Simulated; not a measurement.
# Cl2H4O2Si2: molecular dynamics, part 2 of 2

Aim: follow the molecule's vibrations and see whether its bonds hold. The start is relaxed first. Runs: 40 steps of 2 fs under a Nosé-Hoover thermostat at 1500 K; 250 steps of 0.5 fs under a Langevin thermostat, set from 700 K to 10 K by a schedule. SMILES of the start: O[Si](Cl)(Cl)O[SiH3].

RKS PBE0-D4/STO-3G. The steps go on from the part before.

## 8. More of the same log: dynamics from the last frame of an earlier run

Output, continued (excerpt; [...] marks lines left out):

```text
md step   173: t =    86.50 fs  T =   530.2 K (target 294.4 K)  F+E_penalty+E_count = -44425.22942061 eV  E_kin = 0.685295 eV  (91 SCF iters, 3 dispersion substeps)
[...]
md step   192: t =    96.00 fs  T =   439.4 K (target 224.7 K)  F+E_penalty+E_count = -44425.26737363 eV  E_kin = 0.567990 eV  (83 SCF iters, 3 dispersion substeps)
[...]
md step   211: t =   105.50 fs  T =   386.3 K (target 155.0 K)  F+E_penalty+E_count = -44425.49987935 eV  E_kin = 0.499308 eV  (86 SCF iters, 3 dispersion substeps)
[...]
md step   230: t =   115.00 fs  T =   225.5 K (target 85.2 K)  F+E_penalty+E_count = -44425.51084811 eV  E_kin = 0.291516 eV  (74 SCF iters, 3 dispersion substeps)
[...]
md step   249: t =   124.50 fs  T =   171.3 K (target 15.5 K)  F+E_penalty+E_count = -44425.57193353 eV  E_kin = 0.221418 eV  (74 SCF iters, 3 dispersion substeps)
[...]
Atom 0 at    -0.059430     0.123220    -0.135394 Å, force    -0.087084    -0.901674     0.308188 eV/Å
Atom 1 at     0.489845     0.122643     1.930261 Å, force     0.011125     0.235248    -0.119420 eV/Å
Atom 2 at     1.245486     0.679388    -1.033900 Å, force    -0.439832    -0.574333     0.001450 eV/Å
Atom 3 at     1.257437    -3.421233    -2.943555 Å, force    -0.013799     0.091020     0.048592 eV/Å
Atom 4 at    -1.641959     1.486779    -0.421943 Å, force    -0.191582     0.303936    -0.005298 eV/Å
Atom 5 at    -0.723123    -1.427340    -0.405144 Å, force     0.251271     1.030904     0.105399 eV/Å
Atom 6 at    -1.892624    -2.046077     0.734309 Å, force     0.975345     0.986008    -0.827824 eV/Å
Atom 7 at    -1.173059    -2.243851     1.940333 Å, force     0.055276    -0.245507     0.792645 eV/Å
Atom 8 at    -3.049670    -1.207539     0.905910 Å, force    -0.073661     0.185443     0.023338 eV/Å
Atom 9 at    -2.223728    -3.255426     0.108258 Å, force    -0.487060    -1.111046    -0.327070 eV/Å
Dipole moment:    -0.037993    -0.924189    -0.452424 e Å
```

Run time: 19 min. Hardware: 1 thread of Arm Neoverse V1, shared host; peak memory 0.15 GiB.

## 9. What the atoms did

One step in 10; energies are changes from step 0:

```
time (fs)  T (K)  potential energy change (meV/atom)
      0.0    630                                 0.0
      5.0    534                                14.5
     10.0    314                                43.3
     15.0    468                                36.7
     20.0    607                                17.9
     25.0    569                                28.4
     30.0    631                                26.4
     35.0    681                                19.2
     40.0    618                                17.5
     45.0    624                                11.2
     50.0    640                                -0.1
     55.0    730                                 6.9
     60.0    555                                32.0
     65.0    679                                 9.9
     70.0    485                                17.4
     75.0    449                                26.8
     80.0    516                                 9.5
     85.0    496                                 7.1
     90.0    519                                 5.9
     95.0    481                                 7.6
    100.0    434                                 0.8
    105.0    396                               -15.7
    110.0    357                               -21.7
    115.0    226                               -17.6
    120.0    183                               -19.4
    125.0    170                               -23.8
```

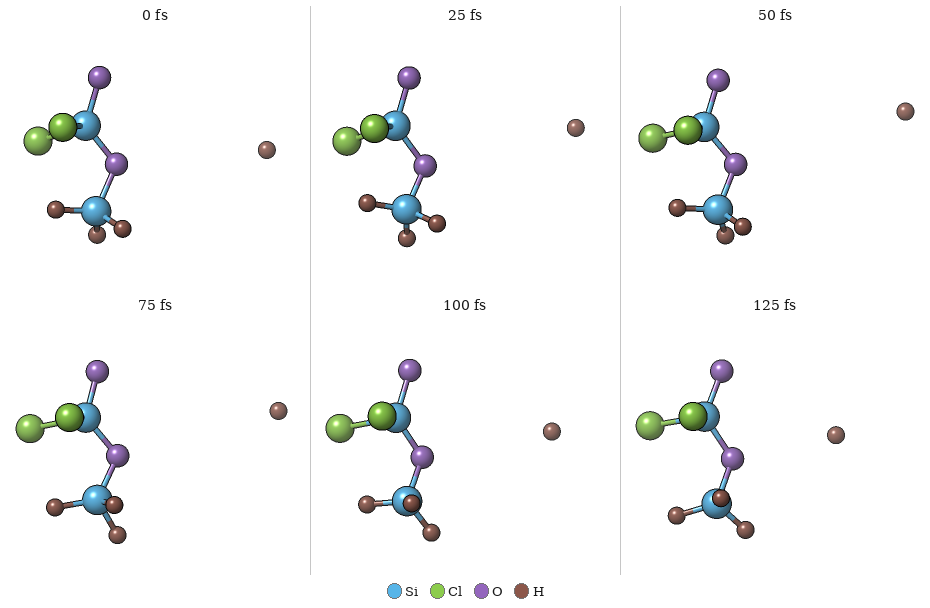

The system at six times, viewed from a chosen angle. Sticks join atoms within a bonding distance in each frame.

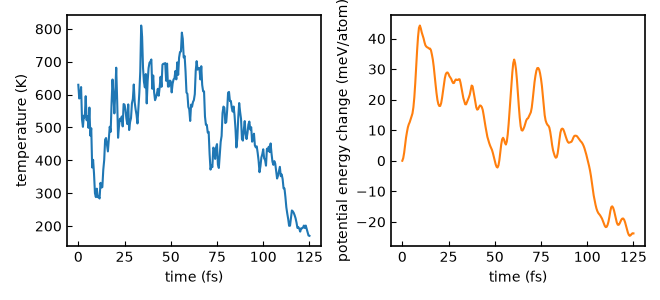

Time series of the run, each on its own scale.

## 10. Frames from the trajectory

Positions (Å) and forces (eV/Å):

```xyz
10
time_fs=15.5 T=447 dE=0.3617
Si    0.170   -0.171   -0.028    0.581    0.565    0.385
Cl    0.419    0.101    2.127   -0.090   -0.317   -0.830
O     1.653    0.540   -0.493   -1.157   -0.954   -0.045
H     1.764   -4.415   -5.065   -0.002    0.028    0.026
Cl   -1.540    0.957   -0.548   -0.129    0.693   -0.076
O    -0.429   -1.682   -0.523    0.328    0.407    0.779
Si   -1.790   -2.160    0.475    1.698    0.096    0.832
H    -1.243   -3.209    1.269   -0.007   -1.023   -0.215
H    -2.142   -1.286    1.532   -0.284    1.024    0.155
H    -2.930   -2.456   -0.269   -0.937   -0.520   -1.012
10
time_fs=31.0 T=555 dE=0.2666
Si    0.111   -0.114   -0.013   -0.012   -0.197    0.243
Cl    0.448    0.052    2.094    0.003   -0.127    0.013
O     1.543    0.500   -0.541    0.443   -0.091   -0.591
H     2.313   -4.293   -5.358   -0.006    0.026    0.027
Cl   -1.573    1.022   -0.465   -0.676    1.186   -0.196
O    -0.498   -1.598   -0.481    1.505    0.452   -0.128
Si   -1.723   -2.124    0.563    1.414   -0.682    1.787
H    -1.088   -3.337    1.150   -0.841    0.785   -0.011
H    -2.115   -1.066    1.484    0.068   -0.566    0.129
H    -2.793   -2.413   -0.238   -1.899   -0.785   -1.273
10
time_fs=47.0 T=696 dE=0.0577
Si    0.061   -0.033   -0.012   -1.812   -0.540   -0.004
Cl    0.380    0.033    2.039    0.180   -0.027    1.253
O     1.407    0.576   -0.622    2.070    0.644   -1.343
H     2.873   -4.481   -5.220   -0.009    0.025    0.024
Cl   -1.590    1.202   -0.451   -0.299    0.439   -0.082
O    -0.479   -1.553   -0.449    0.286   -0.042    0.658
Si   -1.733   -2.114    0.596   -0.693   -0.956    0.184
H    -1.357   -3.271    1.392    0.452    0.200   -0.261
H    -2.258   -1.157    1.550    0.047    0.130   -0.354
H    -2.749   -2.591   -0.304   -0.222    0.128   -0.075
10
time_fs=62.5 T=583 dE=0.2214
Si   -0.003   -0.046   -0.047   -0.170    2.226    0.331
Cl    0.415    0.068    2.028    0.029   -0.040    0.374
O     1.319    0.660   -0.746    0.419   -0.201   -0.573
H     2.947   -4.367   -4.792   -0.010    0.030    0.024
Cl   -1.644    1.340   -0.386    0.477   -0.515    0.021
O    -0.459   -1.560   -0.391   -0.467   -0.856   -0.644
Si   -1.747   -2.120    0.619   -0.673   -0.687   -1.624
H    -0.948   -2.959    1.511   -0.944   -0.020    0.216
H    -2.391   -0.920    1.085   -0.113   -0.161    0.802
H    -2.801   -2.761   -0.272    1.453    0.226    1.073
10
time_fs=78.0 T=544 dE=0.1231
Si    0.011    0.007   -0.039   -0.859    0.117    0.262
Cl    0.485    0.125    2.052   -0.193   -0.182   -0.342
O     1.280    0.696   -0.824    0.572   -0.079   -0.607
H     2.681   -4.505   -4.426   -0.010    0.033    0.024
Cl   -1.655    1.360   -0.366    0.475   -0.461    0.086
O    -0.514   -1.565   -0.469   -0.175    1.489    0.733
Si   -1.774   -2.027    0.641    1.053   -1.235    1.259
H    -1.131   -2.725    1.741    0.180    0.531    0.079
H    -2.679   -1.065    1.207   -0.037    0.414   -0.342
H    -2.421   -3.128    0.077   -1.006   -0.626   -1.151
10
time_fs=94.0 T=457 dE=0.0818
Si   -0.016    0.031   -0.026    0.459    1.462   -1.374
Cl    0.529    0.127    2.024   -0.114   -0.117   -0.059
O     1.302    0.717   -0.919   -1.288   -0.997    0.638
H     1.915   -4.154   -3.974   -0.008    0.045    0.028
Cl   -1.673    1.400   -0.373    0.740   -0.231    0.202
O    -0.667   -1.452   -0.493    1.041    0.254    0.843
Si   -1.797   -2.011    0.692   -0.874    0.353    0.121
H    -1.248   -2.377    2.034   -0.313    0.270   -1.146
H    -2.784   -0.927    0.712    0.282   -0.437    0.636
H    -2.456   -3.082    0.009    0.075   -0.601    0.111
10
time_fs=109.5 T=352 dE=-0.2131
Si   -0.015    0.074   -0.095   -1.199    1.004    0.622
Cl    0.512    0.132    1.976   -0.042    0.063   -0.223
O     1.239    0.689   -0.968    0.338   -0.205   -0.522
H     1.325   -3.666   -3.467   -0.007    0.062    0.037
Cl   -1.684    1.450   -0.414    0.719   -0.309    0.178
O    -0.697   -1.393   -0.452   -0.175   -0.484    0.299
Si   -1.841   -2.026    0.692   -0.041   -0.472    0.338
H    -1.181   -2.268    1.963    0.008    0.074   -0.192
H    -2.987   -1.157    0.953    0.369   -0.148   -0.362
H    -2.255   -3.328    0.190    0.029    0.415   -0.175
10
time_fs=125.0 T=170 dE=-0.2378
Si   -0.059    0.123   -0.135   -0.087   -0.902    0.308
Cl    0.490    0.123    1.930    0.011    0.235   -0.119
O     1.246    0.679   -1.034   -0.440   -0.574    0.001
H     1.257   -3.421   -2.944   -0.014    0.091    0.049
Cl   -1.642    1.487   -0.422   -0.192    0.304   -0.005
O    -0.723   -1.427   -0.405    0.251    1.031    0.105
Si   -1.893   -2.046    0.734    0.975    0.986   -0.828
H    -1.173   -2.244    1.940    0.055   -0.245    0.793
H    -3.050   -1.208    0.906   -0.074    0.185    0.023
H    -2.224   -3.255    0.108   -0.487   -1.111   -0.327
```

On run 2: This run starts from the wreck of the unstable one, so it says nothing of the intended system. The set-point goes from 700 to 10 K in 125 fs, and the last tenth of the run averages 206 K. Such a rate, of order 10^16 K/s, is far beyond any furnace or quench, and the atoms lag the set-point. The bonds all hold.

## 11. Summary of results

The summary covers parts 1 to 2.

```
                                     quantity                                     value
                      relaxation of the start                   9 moves, 0.275 eV lower
                                run 1: length                          40 steps of 2 fs
      run 1: temperature, first and last step                             1500 and 21 K
              run 1: temperature, second half           mean 4110 K, from 21 to 34533 K
         run 1: potential energy, second half  +891 meV/atom from this run's first step
run 1: largest change of the conserved energy                          4474.63 meV/atom
                run 1: bonds formed or broken                                         1
                                run 2: length                       250 steps of 0.5 fs
      run 2: temperature, first and last step                             630 and 170 K
              run 2: temperature, second half             mean 421 K, from 170 to 702 K
         run 2: potential energy, second half    +0 meV/atom from this run's first step
                run 2: bonds formed or broken                                         0
```

What this shows: Mean temperatures of the second halves: none that means anything (unstable run), 421 K. Bonds changed in run 1 (an artefact of the unstable or too long step). 125 fs on 10 atoms is far too short and small for converged averages. The nuclei move classically, without zero-point motion, which matters most for hydrogen. In so small a basis the energies are only a sketch.
